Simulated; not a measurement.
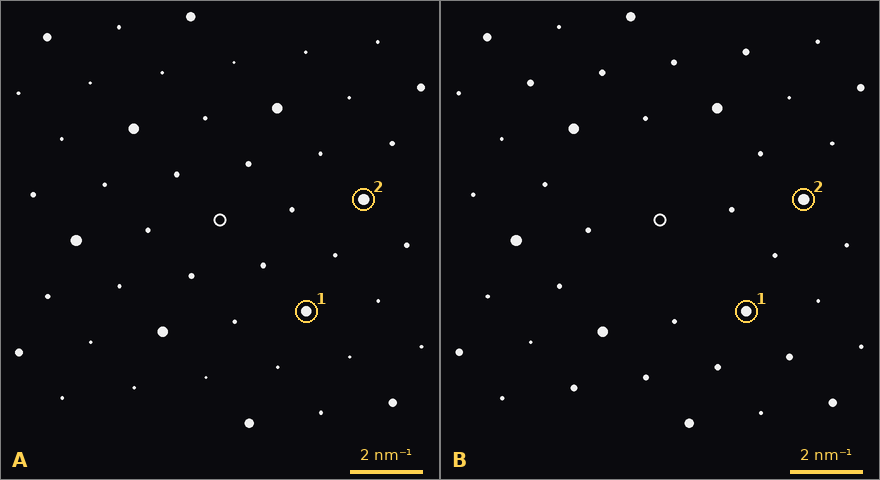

Kinematic electron diffraction patterns (120 kV, B = 0.5 Å², same scale) along [100] of the run's own cell, for the start and the end of one relaxation of Rb2Cd6Pd with DFT, PAW plane waves, pbe. k mesh 6×6×6. The start is a generated model structure, and the relaxation ends in the nearest stationary point of its symmetry, not necessarily the ground state. Spot 1 is 0 -2 0 and spot 2 is 0 -2 -2 in both.

Start structure:

```
CELL_PARAMETERS angstrom
0.00000 4.94003 4.94003
4.94003 0.00000 4.94003
4.94003 4.94003 0.00000
ATOMIC_POSITIONS crystal
Cd 0.76200 0.23800 0.23800
Cd 0.23800 0.76200 0.23800
Cd 0.23800 0.76200 0.76200
Cd 0.76200 0.23800 0.76200
Cd 0.23800 0.23800 0.76200
Cd 0.76200 0.76200 0.23800
Pd 0.00000 0.00000 0.00000
Rb 0.25000 0.25000 0.25000
Rb 0.75000 0.75000 0.75000
```

Q: Which pattern belongs to the start structure, and which to the relaxed one?

A: A is the start: its cell gives d(1) = 2.852 Å, d(2) = 2.470 Å and an angle of 54.7°. The spot positions hardly differ, so the intensities decide: those computed from the start structure match A, and B is the relaxed structure.

Q: Name reflections whose intensity changes strongly on relaxation.

A: 0 0 1 fades out of sight.

Q: Summarise the relaxation behind the change.

A: The cell was held fixed; with the mean shift removed, the atoms moved by up to 0.36 Å relative to the cell; the space group stayed Fm-3m (No. 225); the free energy fell by 410 meV an atom.

The run behind this (9 atoms in its input) needed 2.5 min on 2 threads of Arm Neoverse N1, with a peak memory of 0.87 GiB. Command: `dft run input.yaml --threads 2 --pin off --max-ram 2560MiB --backend cpu --events-out ev --progress --plain --runs-dir out`. The host was shared, and the program was a development build.
